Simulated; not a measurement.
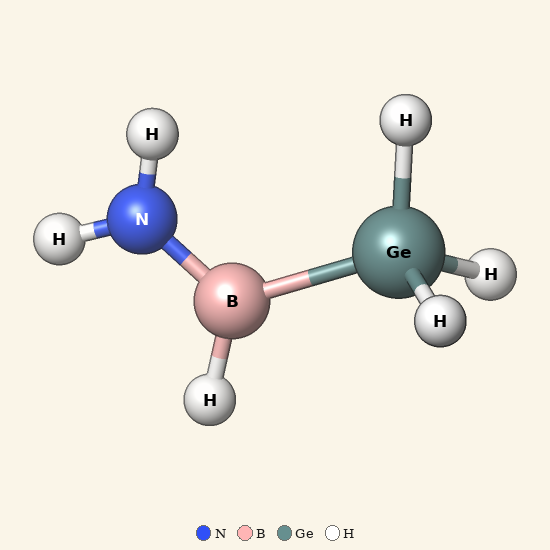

Ball-and-stick drawing of a structure.

The computed structure is the end point of a PBE0-D4/def2-TZVP optimisation.

Give the formula.

Answer. BGeH₆N, 9 atoms: 1 boron, 1 germanium, 6 hydrogen and 1 nitrogen.

Count the bonded pairs by element.

Answer. 3 Ge–H, 2 N–H, 1 B–N, 1 B–Ge, 1 B–H.

The parts below concern this one geometry. Atoms keep their numbers from picture to picture.

Symmetry

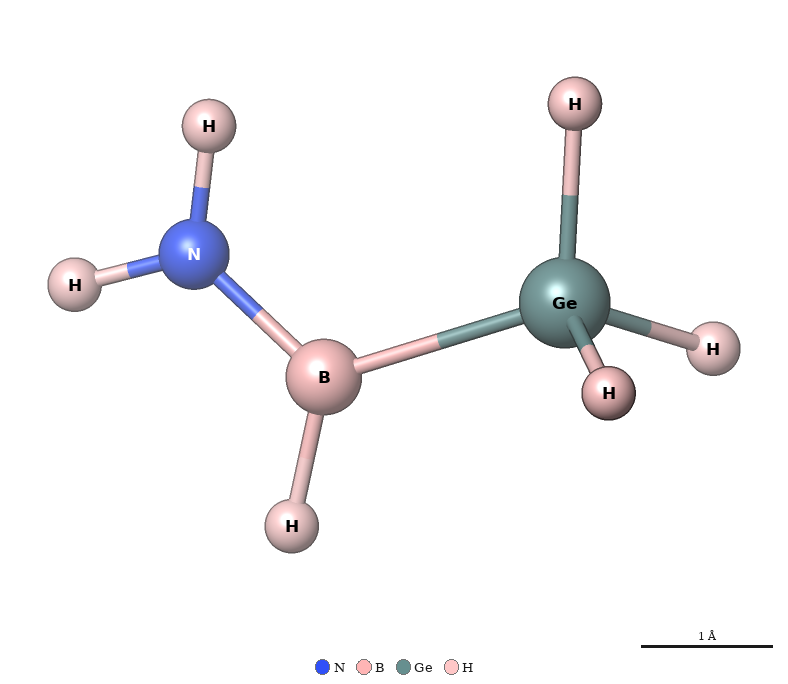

Depth is shown by fading: the farther an atom, the more it takes the colour of the background. Masses are those of the most abundant isotopes; constants are for the rigid equilibrium geometry.

Classify the rotor and give the rotational constants (cm⁻¹).

Answer. An asymmetric top (Cs): A = 1.03, B = 0.110, C = 0.103 cm⁻¹. Ray's parameter κ is −0.99, close to the prolate limit.

Charges

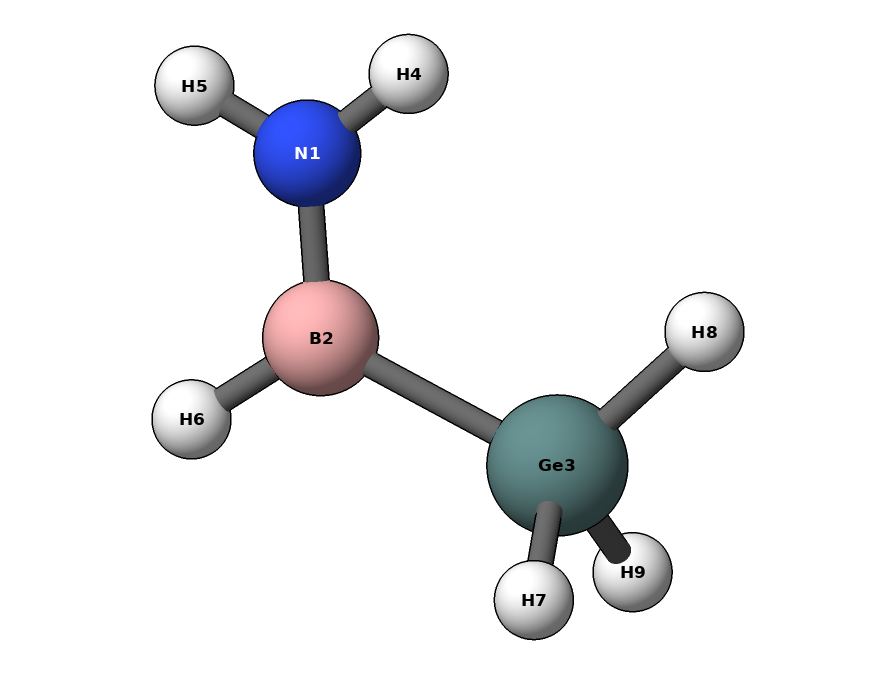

The questions are on Mulliken charges. Level of theory: RKS B3LYP-D4/def2-TZVPP.

Give the Mulliken charges atom by atom.

```
atom  value (e)
  N1      −0.22
  B2       0.01
 Ge3      −0.04
  H4       0.16
  H5       0.17
  H6       0.01
  H7      −0.03
  H8      −0.04
  H9      −0.03
```

Vibrations

Harmonic vibrations computed with RKS PBE0-D4/def2-TZVP at a stationary point of the same level.

List the wavenumbers.

Answer. 21 modes: 102, 205, 377, 453, 580, 616, 658, 815, 880, 882, 906, 923, 1145, 1363, 1646, 2108, 2131, 2132, 2605, 3596, 3688 cm⁻¹.

Dipole moment

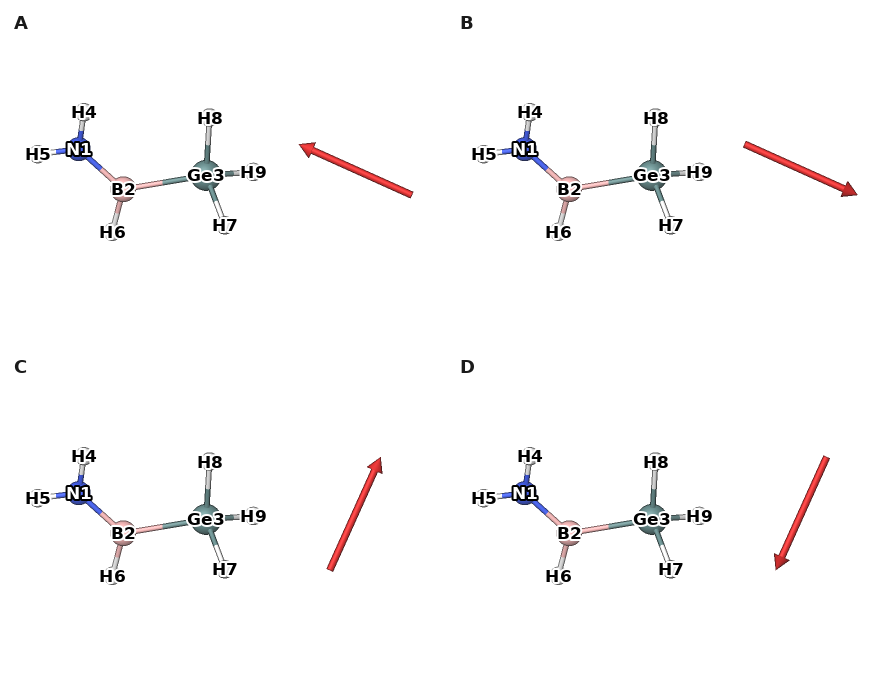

The same molecule four times, each with an arrow. Level of theory: RKS ωB97M-V/def2-TZVPP.

Which arrow points along the dipole moment, from the negative to the positive end?

Answer. A. The dipole moment is 2.62 D; it points from the side of H7, H9 to the side of H5 (the outermost atoms at the two ends).

Levels of theory compared

Program: an electronic-structure code.

Tabulate HOMO–LUMO gap (eV) at these levels: B3LYP-D4/def2-TZVPP; BHLYP-D4/def2-TZVPP; PBE-D4/def2-TZVPP; r2SCAN-D4/def2-TZVPP; ωB97M-V/def2-QZVPP; ωB97M-V/def2-SVP.

```json
{"level": "B3LYP-D4/def2-TZVPP", "HOMO–LUMO gap (eV)": "6.98"}
{"level": "BHLYP-D4/def2-TZVPP", "HOMO–LUMO gap (eV)": "9.49"}
{"level": "PBE-D4/def2-TZVPP", "HOMO–LUMO gap (eV)": "5.24"}
{"level": "r2SCAN-D4/def2-TZVPP", "HOMO–LUMO gap (eV)": "5.78"}
{"level": "ωB97M-V/def2-QZVPP", "HOMO–LUMO gap (eV)": "11.33"}
{"level": "ωB97M-V/def2-SVP", "HOMO–LUMO gap (eV)": "11.67"}
```

Mulliken values depend strongly on the basis set and can even reverse the polarity of a bond.

Timing: 9 timed runs behind this (inputs of 9 atoms) took 1.1 to 37 s of wall time each (median 1.8 s), on 2 threads of AMD EPYC 9R45. Of these: PBE-D4/def2-TZVPP single point, 1.1 s; B3LYP-D4/def2-TZVPP single point, 1.5 s; r2SCAN-D4/def2-TZVPP single point, 1.7 s; wB97M-V/def2-TZVPP single point, 3.9 s; wB97M-V/def2-QZVPP single point, 7 s; PBE0-D4/def2-TZVP vibrational analysis, 37 s. Launch command: `dft run in.yaml --threads 2 --pin off --events-out ev --progress --plain --max-ram 4352MiB`. Each time covers all that its run computed. The hosts were shared, and the program was a development build.
